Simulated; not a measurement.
## Molecular dynamics of Si₂H₇Cl (part 1 of 5)

The run: molecular dynamics of Si₂H₇Cl. Method and program: RKS B3LYP/6-31G*.

It belongs to a series of runs on one base structure; here: dynamics from the highest image of the converged band. Figures and captions count atoms from 1; the log counts them from 0 in places.

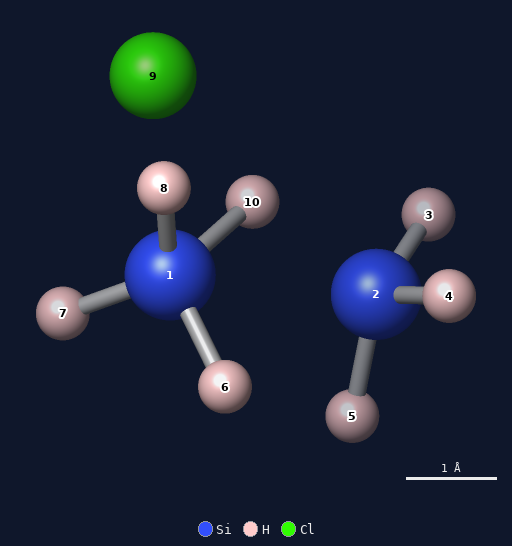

The input geometry (ball-and-stick view, seen at a tilt; atoms are numbered from 1 in the order of the input). Bond lengths as drawn: H–Si 1.47 to 1.70 Å.

Summary:

```tsv
quantity	value
outcome	finished
mean temperature over the second half	2203 K
trajectory	200 steps, 100 fs
ensemble	nve
temperature in the input	100.0 K
time step	0.5 fs
potential energy (last step)	−28391.7048 eV
mean-field energy (last step)	−28391.7048 eV
largest force (length of the vector) (last step)	3.256 eV/Å
hardware	1 thread of Arm Neoverse V1, 24 GiB of memory available, shared host
wall time	12 min
peak memory	0.14 GiB
```

So short a trajectory is not equilibrated.

The input:
```yaml
crystal:
  periodic: [false, false, false]
  atoms:
    - { symbol: Si, position_ang: [-0.20514, 0.046191, 0.055328] }
    - { symbol: Si, position_ang: [-0.062439, -0.010366, 2.673361] }
    - { symbol: H, position_ang: [-1.162351, -0.125322, 3.655848] }
    - { symbol: H, position_ang: [0.850314, -1.174672, 2.726213] }
    - { symbol: H, position_ang: [0.650589, 1.281736, 2.79005] }
    - { symbol: H, position_ang: [1.264404, 0.157059, 0.346677] }
    - { symbol: H, position_ang: [-0.599688, 1.322194, -0.561186] }
    - { symbol: H, position_ang: [-0.393066, -1.242963, -0.627744] }
    - { symbol: Cl, position_ang: [-2.868601, -0.181872, 0.587985] }
    - { symbol: H, position_ang: [-1.232622, -0.071983, 1.406869] }
basis:
  gaussian: { orbitals: "6-31G*" }
hamiltonian:
  xc: b3lyp
md:
  timestep: 0.5
  n_steps: 200
  ensemble: nve
  temperature: 100.0
  initial_velocities: maxwell_boltzmann
  seed: 6981
```

Launched with:
```bash
dft run input.yaml --threads 1 --pin off --max-ram 2048MiB --backend cpu --events-out ev --progress --plain --runs-dir out
```

Log:
```
Engine: dft, aarch64-unknown-linux-gnu
Functional definition: B3LYP
  parameter a0 = 0.2
  parameter ax = 0.72
  parameter ac = 0.81
  exchange = (1 - a0 - ax)*slater_x + ax*b88_x + a0*exact_x
  correlation = (1 - ac)*vwn_rpa_c + ac*lyp_c
771 factors; integrals over basis functions are off by at most 7.7e-4 eV
mean field evaluation 1: about -28388.7784 eV, gradient 1.8e1 eV
mean field evaluation 2: about -28386.5218 eV, gradient 3.3e1 eV
mean field evaluation 4: about -28389.9268 eV, gradient 8.4e-1 eV
mean field evaluation 8: about -28389.9432 eV, gradient 1.0e-2 eV
mean field -28389.94323925 eV, -1043.3111706476 hartree, gradient 3.8e-5 eV, S^2 0.000000; 0 other end points of the search recorded, 0 dependent functions left out
the calculation of the forces begins
reference -28389.94351266 eV, -1043.3111806955 hartree; 26, 26 occupied and 45, 45 virtual orbitals, 771 factors
md step     0: t =     0.00 fs  T =   100.0 K  F+E_penalty+E_count = -28389.94323925 eV  E_kin = 0.103408 eV  conserved = -28389.83983125 eV  (23 SCF iters)
these checks for a lower state are left out or cut short: starts, cluster_reference, orbital_swaps, neighbouring_geometries, increment
771 factors; integrals over basis functions are off by at most 7.7e-4 eV
mean field evaluation 16: about -28389.9425 eV, gradient 4.1e-4 eV
mean field -28389.94250727 eV, -1043.3111437479 hartree, gradient 1.0e-5 eV, S^2 0.000000; 0 other end points of the search recorded, 0 dependent functions left out
the calculation of the forces begins
reference -28389.94278075 eV, -1043.3111537983 hartree; 26, 26 occupied and 45, 45 virtual orbitals, 771 factors
md step     1: t =     0.50 fs  T =    99.3 K  F+E_penalty+E_count = -28389.94250727 eV  E_kin = 0.102683 eV  conserved = -28389.83982459 eV  (23 SCF iters)
[... from here on the SCF iterations and repeated set-up lines of each step are left out, up to the last step ...]
md step     2: t =     1.00 fs  T =    97.3 K  F+E_penalty+E_count = -28389.94039718 eV  E_kin = 0.100589 eV  conserved = -28389.83980794 eV  (23 SCF iters)
md step     3: t =     1.50 fs  T =    94.2 K  F+E_penalty+E_count = -28389.93716933 eV  E_kin = 0.097385 eV  conserved = -28389.83978399 eV  (23 SCF iters)
md step     4: t =     2.00 fs  T =    90.4 K  F+E_penalty+E_count = -28389.93319984 eV  E_kin = 0.093443 eV  conserved = -28389.83975669 eV  (23 SCF iters)
md step     5: t =     2.50 fs  T =    86.2 K  F+E_penalty+E_count = -28389.92891848 eV  E_kin = 0.089188 eV  conserved = -28389.83973044 eV  (23 SCF iters)
md step     6: t =     3.00 fs  T =    82.2 K  F+E_penalty+E_count = -28389.92473993 eV  E_kin = 0.085030 eV  conserved = -28389.83970948 eV  (23 SCF iters)
md step     7: t =     3.50 fs  T =    78.6 K  F+E_penalty+E_count = -28389.92099997 eV  E_kin = 0.081304 eV  conserved = -28389.83969614 eV  (23 SCF iters)
md step     8: t =     4.00 fs  T =    75.6 K  F+E_penalty+E_count = -28389.91791185 eV  E_kin = 0.078220 eV  conserved = -28389.83969195 eV  (23 SCF iters)
md step     9: t =     4.50 fs  T =    73.3 K  F+E_penalty+E_count = -28389.91554545 eV  E_kin = 0.075849 eV  conserved = -28389.83969599 eV  (23 SCF iters)
md step    10: t =     5.00 fs  T =    71.7 K  F+E_penalty+E_count = -28389.91383747 eV  E_kin = 0.074131 eV  conserved = -28389.83970658 eV  (23 SCF iters)
md step    11: t =     5.50 fs  T =    70.5 K  F+E_penalty+E_count = -28389.91262341 eV  E_kin = 0.072903 eV  conserved = -28389.83972029 eV  (23 SCF iters)
md step    12: t =     6.00 fs  T =    69.6 K  F+E_penalty+E_count = -28389.91168895 eV  E_kin = 0.071955 eV  conserved = -28389.83973373 eV  (23 SCF iters)
md step    13: t =     6.50 fs  T =    68.7 K  F+E_penalty+E_count = -28389.91082533 eV  E_kin = 0.071082 eV  conserved = -28389.83974358 eV  (22 SCF iters)
md step    14: t =     7.00 fs  T =    67.8 K  F+E_penalty+E_count = -28389.90988053 eV  E_kin = 0.070133 eV  conserved = -28389.83974740 eV  (23 SCF iters)
md step    15: t =     7.50 fs  T =    66.8 K  F+E_penalty+E_count = -28389.90879620 eV  E_kin = 0.069052 eV  conserved = -28389.83974429 eV  (23 SCF iters)
md step    16: t =     8.00 fs  T =    65.7 K  F+E_penalty+E_count = -28389.90762396 eV  E_kin = 0.067889 eV  conserved = -28389.83973465 eV  (23 SCF iters)
md step    17: t =     8.50 fs  T =    64.6 K  F+E_penalty+E_count = -28389.90651972 eV  E_kin = 0.066800 eV  conserved = -28389.83972013 eV  (23 SCF iters)
md step    18: t =     9.00 fs  T =    63.8 K  F+E_penalty+E_count = -28389.90571739 eV  E_kin = 0.066014 eV  conserved = -28389.83970344 eV  (23 SCF iters)
md step    19: t =     9.50 fs  T =    63.6 K  F+E_penalty+E_count = -28389.90548631 eV  E_kin = 0.065798 eV  conserved = -28389.83968786 eV  (23 SCF iters)
md step    20: t =    10.00 fs  T =    64.2 K  F+E_penalty+E_count = -28389.90607982 eV  E_kin = 0.066403 eV  conserved = -28389.83967671 eV  (24 SCF iters)
md step    21: t =    10.50 fs  T =    65.8 K  F+E_penalty+E_count = -28389.90768362 eV  E_kin = 0.068011 eV  conserved = -28389.83967262 eV  (23 SCF iters)
md step    22: t =    11.00 fs  T =    68.4 K  F+E_penalty+E_count = -28389.91037400 eV  E_kin = 0.070697 eV  conserved = -28389.83967708 eV  (23 SCF iters)
md step    23: t =    11.50 fs  T =    72.0 K  F+E_penalty+E_count = -28389.91409367 eV  E_kin = 0.074403 eV  conserved = -28389.83969024 eV  (23 SCF iters)
md step    24: t =    12.00 fs  T =    76.3 K  F+E_penalty+E_count = -28389.91865082 eV  E_kin = 0.078940 eV  conserved = -28389.83971065 eV  (23 SCF iters)
md step    25: t =    12.50 fs  T =    81.2 K  F+E_penalty+E_count = -28389.92374318 eV  E_kin = 0.084008 eV  conserved = -28389.83973555 eV  (23 SCF iters)
md step    26: t =    13.00 fs  T =    86.3 K  F+E_penalty+E_count = -28389.92900315 eV  E_kin = 0.089242 eV  conserved = -28389.83976096 eV  (23 SCF iters)
md step    27: t =    13.50 fs  T =    91.2 K  F+E_penalty+E_count = -28389.93405764 eV  E_kin = 0.094275 eV  conserved = -28389.83978267 eV  (23 SCF iters)
md step    28: t =    14.00 fs  T =    95.5 K  F+E_penalty+E_count = -28389.93859120 eV  E_kin = 0.098794 eV  conserved = -28389.83979731 eV  (23 SCF iters)
md step    29: t =    14.50 fs  T =    99.2 K  F+E_penalty+E_count = -28389.94240033 eV  E_kin = 0.102597 eV  conserved = -28389.83980307 eV  (23 SCF iters)
md step    30: t =    15.00 fs  T =   102.1 K  F+E_penalty+E_count = -28389.94542672 eV  E_kin = 0.105628 eV  conserved = -28389.83979865 eV  (23 SCF iters)
md step    31: t =    15.50 fs  T =   104.4 K  F+E_penalty+E_count = -28389.94776712 eV  E_kin = 0.107981 eV  conserved = -28389.83978569 eV  (23 SCF iters)
md step    32: t =    16.00 fs  T =   106.3 K  F+E_penalty+E_count = -28389.94965009 eV  E_kin = 0.109883 eV  conserved = -28389.83976735 eV  (23 SCF iters)
md step    33: t =    16.50 fs  T =   108.0 K  F+E_penalty+E_count = -28389.95138693 eV  E_kin = 0.111639 eV  conserved = -28389.83974776 eV  (23 SCF iters)
md step    34: t =    17.00 fs  T =   109.8 K  F+E_penalty+E_count = -28389.95330499 eV  E_kin = 0.113574 eV  conserved = -28389.83973143 eV  (22 SCF iters)
md step    35: t =    17.50 fs  T =   112.1 K  F+E_penalty+E_count = -28389.95567689 eV  E_kin = 0.115954 eV  conserved = -28389.83972281 eV  (22 SCF iters)
md step    36: t =    18.00 fs  T =   115.0 K  F+E_penalty+E_count = -28389.95865800 eV  E_kin = 0.118935 eV  conserved = -28389.83972328 eV  (22 SCF iters)
md step    37: t =    18.50 fs  T =   118.5 K  F+E_penalty+E_count = -28389.96225375 eV  E_kin = 0.122521 eV  conserved = -28389.83973301 eV  (23 SCF iters)
md step    38: t =    19.00 fs  T =   122.4 K  F+E_penalty+E_count = -28389.96631800 eV  E_kin = 0.126567 eV  conserved = -28389.83975052 eV  (23 SCF iters)
md step    39: t =    19.50 fs  T =   126.5 K  F+E_penalty+E_count = -28389.97058582 eV  E_kin = 0.130814 eV  conserved = -28389.83977143 eV  (23 SCF iters)
md step    40: t =    20.00 fs  T =   130.5 K  F+E_penalty+E_count = -28389.97473801 eV  E_kin = 0.134947 eV  conserved = -28389.83979072 eV  (23 SCF iters)
md step    41: t =    20.50 fs  T =   134.1 K  F+E_penalty+E_count = -28389.97847948 eV  E_kin = 0.138676 eV  conserved = -28389.83980348 eV  (25 SCF iters)
md step    42: t =    21.00 fs  T =   137.1 K  F+E_penalty+E_count = -28389.98161656 eV  E_kin = 0.141811 eV  conserved = -28389.83980589 eV  (22 SCF iters)
md step    43: t =    21.50 fs  T =   139.6 K  F+E_penalty+E_count = -28389.98411678 eV  E_kin = 0.144321 eV  conserved = -28389.83979618 eV  (21 SCF iters)
md step    44: t =    22.00 fs  T =   141.5 K  F+E_penalty+E_count = -28389.98613808 eV  E_kin = 0.146363 eV  conserved = -28389.83977473 eV  (22 SCF iters)
md step    45: t =    22.50 fs  T =   143.4 K  F+E_penalty+E_count = -28389.98802227 eV  E_kin = 0.148278 eV  conserved = -28389.83974420 eV  (22 SCF iters)
md step    46: t =    23.00 fs  T =   145.6 K  F+E_penalty+E_count = -28389.99025328 eV  E_kin = 0.150544 eV  conserved = -28389.83970922 eV  (23 SCF iters)
md step    47: t =    23.50 fs  T =   148.6 K  F+E_penalty+E_count = -28389.99338686 eV  E_kin = 0.153712 eV  conserved = -28389.83967481 eV  (23 SCF iters)
md step    48: t =    24.00 fs  T =   153.1 K  F+E_penalty+E_count = -28389.99796724 eV  E_kin = 0.158321 eV  conserved = -28389.83964656 eV  (22 SCF iters)
md step    49: t =    24.50 fs  T =   159.4 K  F+E_penalty+E_count = -28390.00444145 eV  E_kin = 0.164813 eV  conserved = -28389.83962863 eV  (23 SCF iters)
md step    50: t =    25.00 fs  T =   167.7 K  F+E_penalty+E_count = -28390.01309073 eV  E_kin = 0.173466 eV  conserved = -28389.83962424 eV  (23 SCF iters)
md step    51: t =    25.50 fs  T =   178.3 K  F+E_penalty+E_count = -28390.02398559 eV  E_kin = 0.184352 eV  conserved = -28389.83963354 eV  (23 SCF iters)
md step    52: t =    26.00 fs  T =   190.8 K  F+E_penalty+E_count = -28390.03697753 eV  E_kin = 0.197323 eV  conserved = -28389.83965490 eV  (23 SCF iters)
md step    53: t =    26.50 fs  T =   205.1 K  F+E_penalty+E_count = -28390.05172379 eV  E_kin = 0.212039 eV  conserved = -28389.83968488 eV  (23 SCF iters)
md step    54: t =    27.00 fs  T =   220.5 K  F+E_penalty+E_count = -28390.06774229 eV  E_kin = 0.228024 eV  conserved = -28389.83971869 eV  (23 SCF iters)
md step    55: t =    27.50 fs  T =   236.7 K  F+E_penalty+E_count = -28390.08448687 eV  E_kin = 0.244736 eV  conserved = -28389.83975101 eV  (23 SCF iters)
md step    56: t =    28.00 fs  T =   253.0 K  F+E_penalty+E_count = -28390.10143084 eV  E_kin = 0.261653 eV  conserved = -28389.83977740 eV  (23 SCF iters)
md step    57: t =    28.50 fs  T =   269.2 K  F+E_penalty+E_count = -28390.11814262 eV  E_kin = 0.278349 eV  conserved = -28389.83979369 eV  (23 SCF iters)
md step    58: t =    29.00 fs  T =   284.8 K  F+E_penalty+E_count = -28390.13434651 eV  E_kin = 0.294548 eV  conserved = -28389.83979810 eV  (23 SCF iters)
md step    59: t =    29.50 fs  T =   299.9 K  F+E_penalty+E_count = -28390.14995392 eV  E_kin = 0.310163 eV  conserved = -28389.83979067 eV  (23 SCF iters)
md step    60: t =    30.00 fs  T =   314.6 K  F+E_penalty+E_count = -28390.16506449 eV  E_kin = 0.325291 eV  conserved = -28389.83977332 eV  (23 SCF iters)
md step    61: t =    30.50 fs  T =   329.0 K  F+E_penalty+E_count = -28390.17993609 eV  E_kin = 0.340187 eV  conserved = -28389.83974932 eV  (23 SCF iters)
md step    62: t =    31.00 fs  T =   343.5 K  F+E_penalty+E_count = -28390.19493122 eV  E_kin = 0.355208 eV  conserved = -28389.83972352 eV  (23 SCF iters)
md step    63: t =    31.50 fs  T =   358.5 K  F+E_penalty+E_count = -28390.21044666 eV  E_kin = 0.370746 eV  conserved = -28389.83970024 eV  (25 SCF iters)
md step    64: t =    32.00 fs  T =   374.4 K  F+E_penalty+E_count = -28390.22684333 eV  E_kin = 0.387160 eV  conserved = -28389.83968324 eV  (23 SCF iters)
md step    65: t =    32.50 fs  T =   391.4 K  F+E_penalty+E_count = -28390.24438647 eV  E_kin = 0.404711 eV  conserved = -28389.83967500 eV  (23 SCF iters)
md step    66: t =    33.00 fs  T =   409.6 K  F+E_penalty+E_count = -28390.26320699 eV  E_kin = 0.423531 eV  conserved = -28389.83967599 eV  (23 SCF iters)
md step    67: t =    33.50 fs  T =   429.0 K  F+E_penalty+E_count = -28390.28329135 eV  E_kin = 0.443606 eV  conserved = -28389.83968515 eV  (23 SCF iters)
md step    68: t =    34.00 fs  T =   449.5 K  F+E_penalty+E_count = -28390.30449810 eV  E_kin = 0.464798 eV  conserved = -28389.83969997 eV  (23 SCF iters)
md step    69: t =    34.50 fs  T =   470.8 K  F+E_penalty+E_count = -28390.32659721 eV  E_kin = 0.486880 eV  conserved = -28389.83971700 eV  (23 SCF iters)
md step    70: t =    35.00 fs  T =   492.8 K  F+E_penalty+E_count = -28390.34932332 eV  E_kin = 0.509590 eV  conserved = -28389.83973293 eV  (23 SCF iters)
md step    71: t =    35.50 fs  T =   515.1 K  F+E_penalty+E_count = -28390.37243023 eV  E_kin = 0.532686 eV  conserved = -28389.83974439 eV  (23 SCF iters)
md step    72: t =    36.00 fs  T =   537.7 K  F+E_penalty+E_count = -28390.39574040 eV  E_kin = 0.555991 eV  conserved = -28389.83974961 eV  (22 SCF iters)
md step    73: t =    36.50 fs  T =   560.3 K  F+E_penalty+E_count = -28390.41917665 eV  E_kin = 0.579429 eV  conserved = -28389.83974738 eV  (23 SCF iters)
md step    74: t =    37.00 fs  T =   583.2 K  F+E_penalty+E_count = -28390.44277714 eV  E_kin = 0.603039 eV  conserved = -28389.83973838 eV  (23 SCF iters)
md step    75: t =    37.50 fs  T =   606.3 K  F+E_penalty+E_count = -28390.46668768 eV  E_kin = 0.626964 eV  conserved = -28389.83972406 eV  (23 SCF iters)
md step    76: t =    38.00 fs  T =   630.0 K  F+E_penalty+E_count = -28390.49113711 eV  E_kin = 0.651430 eV  conserved = -28389.83970696 eV  (23 SCF iters)
md step    77: t =    38.50 fs  T =   654.4 K  F+E_penalty+E_count = -28390.51639807 eV  E_kin = 0.676708 eV  conserved = -28389.83968987 eV  (23 SCF iters)
md step    78: t =    39.00 fs  T =   679.9 K  F+E_penalty+E_count = -28390.54274202 eV  E_kin = 0.703066 eV  conserved = -28389.83967596 eV  (22 SCF iters)
md step    79: t =    39.50 fs  T =   706.6 K  F+E_penalty+E_count = -28390.57039317 eV  E_kin = 0.730726 eV  conserved = -28389.83966711 eV  (23 SCF iters)
md step    80: t =    40.00 fs  T =   734.8 K  F+E_penalty+E_count = -28390.59949361 eV  E_kin = 0.759829 eV  conserved = -28389.83966481 eV  (23 SCF iters)
md step    81: t =    40.50 fs  T =   764.4 K  F+E_penalty+E_count = -28390.63008132 eV  E_kin = 0.790412 eV  conserved = -28389.83966917 eV  (23 SCF iters)
md step    82: t =    41.00 fs  T =   795.3 K  F+E_penalty+E_count = -28390.66208841 eV  E_kin = 0.822409 eV  conserved = -28389.83967924 eV  (23 SCF iters)
md step    83: t =    41.50 fs  T =   827.5 K  F+E_penalty+E_count = -28390.69535806 eV  E_kin = 0.855665 eV  conserved = -28389.83969262 eV  (22 SCF iters)
md step    84: t =    42.00 fs  T =   860.6 K  F+E_penalty+E_count = -28390.72968081 eV  E_kin = 0.889974 eV  conserved = -28389.83970706 eV  (23 SCF iters)
md step    85: t =    42.50 fs  T =   894.6 K  F+E_penalty+E_count = -28390.76483844 eV  E_kin = 0.925120 eV  conserved = -28389.83971855 eV  (25 SCF iters)
md step    86: t =    43.00 fs  T =   929.3 K  F+E_penalty+E_count = -28390.80065706 eV  E_kin = 0.960932 eV  conserved = -28389.83972469 eV  (23 SCF iters)
md step    87: t =    43.50 fs  T =   964.5 K  F+E_penalty+E_count = -28390.83705040 eV  E_kin = 0.997327 eV  conserved = -28389.83972310 eV  (23 SCF iters)
md step    88: t =    44.00 fs  T =  1000.3 K  F+E_penalty+E_count = -28390.87405353 eV  E_kin = 1.034340 eV  conserved = -28389.83971330 eV  (23 SCF iters)
md step    89: t =    44.50 fs  T =  1036.8 K  F+E_penalty+E_count = -28390.91183412 eV  E_kin = 1.072138 eV  conserved = -28389.83969600 eV  (23 SCF iters)
md step    90: t =    45.00 fs  T =  1074.4 K  F+E_penalty+E_count = -28390.95068111 eV  E_kin = 1.111008 eV  conserved = -28389.83967299 eV  (23 SCF iters)
md step    91: t =    45.50 fs  T =  1113.4 K  F+E_penalty+E_count = -28390.99097127 eV  E_kin = 1.151323 eV  conserved = -28389.83964826 eV  (23 SCF iters)
md step    92: t =    46.00 fs  T =  1154.2 K  F+E_penalty+E_count = -28391.03311359 eV  E_kin = 1.193488 eV  conserved = -28389.83962569 eV  (22 SCF iters)
md step    93: t =    46.50 fs  T =  1197.1 K  F+E_penalty+E_count = -28391.07748616 eV  E_kin = 1.237877 eV  conserved = -28389.83960946 eV  (22 SCF iters)
md step    94: t =    47.00 fs  T =  1242.4 K  F+E_penalty+E_count = -28391.12437196 eV  E_kin = 1.284770 eV  conserved = -28389.83960223 eV  (22 SCF iters)
md step    95: t =    47.50 fs  T =  1290.3 K  F+E_penalty+E_count = -28391.17391030 eV  E_kin = 1.334304 eV  conserved = -28389.83960608 eV  (23 SCF iters)
md step    96: t =    48.00 fs  T =  1340.8 K  F+E_penalty+E_count = -28391.22606863 eV  E_kin = 1.386447 eV  conserved = -28389.83962140 eV  (22 SCF iters)
md step    97: t =    48.50 fs  T =  1393.5 K  F+E_penalty+E_count = -28391.28064235 eV  E_kin = 1.440996 eV  conserved = -28389.83964602 eV  (22 SCF iters)
md step    98: t =    49.00 fs  T =  1448.3 K  F+E_penalty+E_count = -28391.33728350 eV  E_kin = 1.497606 eV  conserved = -28389.83967703 eV  (22 SCF iters)
md step    99: t =    49.50 fs  T =  1504.6 K  F+E_penalty+E_count = -28391.39554780 eV  E_kin = 1.555837 eV  conserved = -28389.83971057 eV  (25 SCF iters)
md step   100: t =    50.00 fs  T =  1562.0 K  F+E_penalty+E_count = -28391.45495315 eV  E_kin = 1.615209 eV  conserved = -28389.83974381 eV  (25 SCF iters)
md step   101: t =    50.50 fs  T =  1620.0 K  F+E_penalty+E_count = -28391.51503265 eV  E_kin = 1.675259 eV  conserved = -28389.83977365 eV  (26 SCF iters)
md step   102: t =    51.00 fs  T =  1678.4 K  F+E_penalty+E_count = -28391.57537817 eV  E_kin = 1.735580 eV  conserved = -28389.83979847 eV  (22 SCF iters)
md step   103: t =    51.50 fs  T =  1736.7 K  F+E_penalty+E_count = -28391.63566311 eV  E_kin = 1.795844 eV  conserved = -28389.83981889 eV  (22 SCF iters)
md step   104: t =    52.00 fs  T =  1794.6 K  F+E_penalty+E_count = -28391.69564073 eV  E_kin = 1.855805 eV  conserved = -28389.83983570 eV  (22 SCF iters)
md step   105: t =    52.50 fs  T =  1852.2 K  F+E_penalty+E_count = -28391.75512594 eV  E_kin = 1.915274 eV  conserved = -28389.83985144 eV  (24 SCF iters)
md step   106: t =    53.00 fs  T =  1909.0 K  F+E_penalty+E_count = -28391.81395889 eV  E_kin = 1.974091 eV  conserved = -28389.83986832 eV  (24 SCF iters)
md step   107: t =    53.50 fs  T =  1965.1 K  F+E_penalty+E_count = -28391.87196411 eV  E_kin = 2.032075 eV  conserved = -28389.83988903 eV  (23 SCF iters)
```
